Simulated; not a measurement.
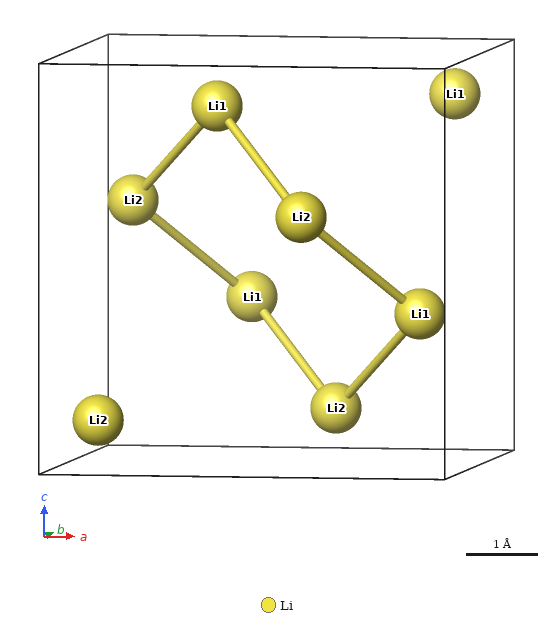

**Figure 1.** The structure (ball-and-stick view of the cell 4 times as large as that of the calculation, set on its symmetry axes, seen at an oblique angle; atoms are numbered from 1 in the order of the input). Near neighbours in the crystal (not all of them lie inside the picture): Li has 4 Li at 2.54 Å.

Run report: Li, single-point calculation

The run: single-point calculation of Li (Fd-3m, 2 atoms in the cell). Method and program: DFT, r2SCAN, all-electron datasets made for the crystal, no spin polarisation.

The structure was built on a prototype by a generator; it need not be a known phase. Figures and captions count atoms from 1; the log counts them from 0 in places.

### Input file
```yaml
crystal:
  lattice:
    - [0.0, 2.9332963867, 2.9332963867]
    - [2.9332963867, 0.0, 2.9332963867]
    - [2.9332963867, 2.9332963867, 0.0]
  atoms:
    - { symbol: Li, position: [-0.125, -0.125, -0.125] }
    - { symbol: Li, position: [0.125, 0.125, 0.125] }
kpoints:
  mp_grid: { grid: [9, 9, 9] }
scf:
  occupations: { method: fermi_dirac, width: 0.05 }
  mixing: { preconditioner: ldos }
hamiltonian:
  xc: r2scan
  pseudopotentials: { kind: all_electron, datasets: crystal }
output:
  forces: true
  stress: true
  eigenvalues: true
  efg: { contact_densities: true }
```

Run as:
```bash
dft run input.yaml --threads 1 --pin off --max-ram 2048MiB --backend cpu --events-out ev --progress --plain --runs-dir out
```

### What the program printed
```
hamiltonian.pseudopotentials.datasets: crystal makes datasets for this crystal and solves the spheres of its atoms anew in each pass: cutoff 100.0 eV, the density's 700.0 eV; recipe 7579f9358524.33.16, for an error of 0.50 meV an atom under PBE, 1.0 meV for the cell; an energy difference from a run of another recipe may be off by several times the error for the cell, under r2SCAN by more, where some 0.1 meV an atom stays at smaller errors; Li in spheres of 1.270 Å, 1 of its electrons in bands
Engine: dft, aarch64-unknown-linux-gnu
Pseudopotentials: kind: all_electron
Pseudopotential: Li, paw, valence charge 1, recommended cutoff 100 eV (normal), crystal/all_electron/r2scan/scalar/gaussian/Li, Koelling and Harmon's equation, gaussian nucleus
Functional definition: r2SCAN
  parameter k0 = 0.174
  parameter k1 = 0.065
  parameter a1 = 4.9479
  exchange = r2scan_x(k0 = k0, k1 = k1, a1 = a1)
  correlation = r2scan_c
Crystal: 2 atoms, lattice volume = 50.477 Å³
Basis set: ecut = 100 eV, 113 PW (Γ), exchange–correlation on 54×54×54 points (27 copies of the dense FFT grid, shifted against one another)
Bands: 5, of which v1, the nominal top of the filled ones, is band 1 counted from 1 (0 counted from 0)
Symmetry: 48 space group operations
Space group: Fd-3m (ITA 227), of the structure as read, at distance tolerance 3.7e-5 Å
k-points: 35 of 729
Non-local potential: Li, projectors of the file, l = 0: 1, l = 1: 1
PAW form: soft (Blöchl's): semilocal exchange-correlation on the pseudo side does not see the compensation charge
PAW one-centre angular grid: Li, 302 points (default); XC on its mesh's 2095 points in the sphere
Initial density: superposition of atomic densities (neutral atoms: chi_scale 0, normalization atom)
Initial wavefunctions: pseudopotential atomic-orbital guess
Functional: x = r2scan, c = r2scan; τ floored in thin density (d = 2e-4 eV/Å³)
iter 1 solved again at ethr=1.55e-3 eV; its pass at ethr=1.00e-1 eV (dr2=3.11e-2 eV) is discarded
SCF iter   1: F=—  HF=-409.291284 eV  |F-HF|=—  |Δ(HF+E_count)|=         —  Δρ=4.82e-3  dr2=2.83e-2  dr2_τ=2.29e-4  ethr=1.55e-3  ⟨swp⟩=3.7  Hψ=1341  notcnv=0
iter 2 solved again at ethr=9.86e-5 eV; its pass at ethr=1.41e-3 eV (dr2=1.97e-3 eV) is discarded
SCF iter   2: F=—  HF=-409.226951 eV  |F-HF|=—  |Δ(HF+E_count)|=   6.43e-2  Δρ=1.70e-3  dr2=1.97e-3  dr2_τ=4.81e-7  ethr=9.86e-5  ⟨swp⟩=2.0  Hψ=863  notcnv=0
SCF iter   3: F=—  HF=-409.228214 eV  |F-HF|=—  |Δ(HF+E_count)|=   1.26e-3  Δρ=4.02e-4  dr2=1.82e-4  dr2_τ=4.57e-9  ethr=9.86e-5  ⟨swp⟩=2.0  Hψ=234  notcnv=0
SCF iter   4: F=—  HF=-409.228273 eV  |F-HF|=—  |Δ(HF+E_count)|=   5.89e-5  Δρ=3.84e-5  dr2=1.38e-6  dr2_τ=1.12e-9  ethr=9.12e-6  ⟨swp⟩=2.0  Hψ=221  notcnv=0
SCF iter   5: F=-409.228273 eV  HF=-409.228273 eV  |F-HF|=5.92e-8  |Δ(HF+E_count)|=   9.77e-8  Δρ=5.79e-6  dr2=3.99e-8  dr2_τ=6.20e-12  ethr=6.91e-8  ⟨swp⟩=2.7  Hψ=245  notcnv=0
SCF 1 converged in 5 iterations: F = -409.228274 eV  dr2 = 3.99e-8
  Residual-converged pass: ⟨swp⟩=3.5  Hψ=271  notcnv=0  max |occ|·‖R‖ = 5.2e-6 eV (tolerance 5.3e-6 eV)  dr2=4.20e-8  dr2_τ=6.05e-12  dr2_onsite=3.24e-9  max |Δocc| = 3.6e-9
  greatest PAW one-centre occupation: 0.082 electrons in one spin orbital (limit 2), on the Li atom at site 1 (counted from 0), in its partial waves of l = 0
```

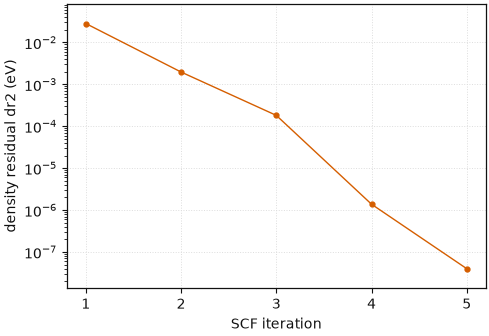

**Figure 2.** Convergence of the self-consistent field: density residual dr2 against the SCF iteration. The residual falls at every step.

```
SCF converged after 5 iterations
Free energy (F): -409.228274 eV
Harris-Foulkes:  -409.228274 eV  (|F-HF|=5.92e-8)
Internal energy: -409.223799 eV  (E = F + TS)
E sigma→0 (E₀):  -409.226037 eV
Entropy (-TS):   -0.004475 eV (-2.238 meV/atom)
Past the cutoff: the bands carry plane waves up to 2.50 times it, of which those up to 1.5 times it add -0.000206 eV an atom, each by itself; the spheres take 0.000083 eV an atom off the energy for waves past 2.50 times it
Past the cutoffs: a stress includes 0.0003 GPa for waves and charges beyond them, in addition to the slope of what the spheres take
In the spheres:  the bands' charges fall short by 7.2e-7 e at most (sound up to 1e-3)
Fermi energy:    0.582190 eV
--- Per-component energies (eV) ---
  E_band       = -2.094037
  E_kinetic    = 5.948516
  E_local      = 2.231436  (includes V_loc(G=0)·N_el)
  E_nonlocal   = 2.547628
  E_hartree    = 0.017827
  E_xc         = -9.868435
  E_vxc        = -12.956697  (∫ρ·V_xc dr)
  E_paw        = -403.019865  (= ΣΔE_a)
  E_vpaw       = -6.472096  (= ΣTr[D̂ρ^β])
  E_vtau       = 0.430495  (kinetic-family band-sum trace: ∫τ·v_τ [+ j·A + Jᵃ·Aᵃ] dr)
  E_ewald      = -13.221982
  E_smearing   = -0.004475  (= −TS)
  E_closure    = 6.141075  (closes the sum)
  Σ components = -409.228274   (vs F -409.228274, Δ=0.00e0)
  The terms above E_closure are by the made datasets' own strengths, without shells solved beside the bands.
--- Forces (eV/Å), atoms counted from 1 ---
  atom   1  Li     0.00000000    -0.00000000    -0.00000000
  atom   2  Li     0.00000000     0.00000000     0.00000000
  max |Σ_I F_I| component: 6.94e-18 eV/Å
--- Stress (GPa, compression-positive) ---
        0.195342       0.000000      -0.000000
        0.000000       0.195342       0.000000
       -0.000000       0.000000       0.195342
  P = ⅓ Tr σ = 0.1953 GPa (1.953 kbar)
--- PAW observables at the nuclei: V_zz in 10²¹ V/m², potentials from the cell's mean, atoms counted from 1 ---
  atom   1  Li V_zz =    +0.000000   η = 0.0000   by run symmetry: forbidden
            electrostatic potential = -159.905516 V   contact ρ = 94.351917 e/Å³
  atom   2  Li V_zz =    +0.000000   η = 0.0000   by run symmetry: forbidden
            electrostatic potential = -159.905516 V   contact ρ = 94.351917 e/Å³
--- Band table (eV; the first three rows and the last of 35) ---
  k-point 0: bands = ["-3.2113", "6.8639", "6.8639"]
  k-point 1: bands = ["-3.0723", "5.4540", "6.4110"]
  k-point 2: bands = ["-2.6571", "3.6217", "5.8704"]
  k-point 34: bands = ["0.4317", "1.6375", "1.8921"]
```

### Key numbers

- outcome: converged
- space group (tolerance 0.01 Å): Fd-3m (227)
- electrons in bands (core shells apart): 2
- free energy: −409.2283 eV
- Fermi energy: 0.582 eV
- pressure: 0.20 GPa
- largest force (length of the vector): under 0.001 eV/Å
- hardware: 1 thread of Arm Neoverse V1, 24 GiB of memory available, shared host
- wall time: 1.4 s
- peak memory: 0.25 GiB

Settings chosen away from the usual ones: scf.mixing.preconditioner = "ldos".
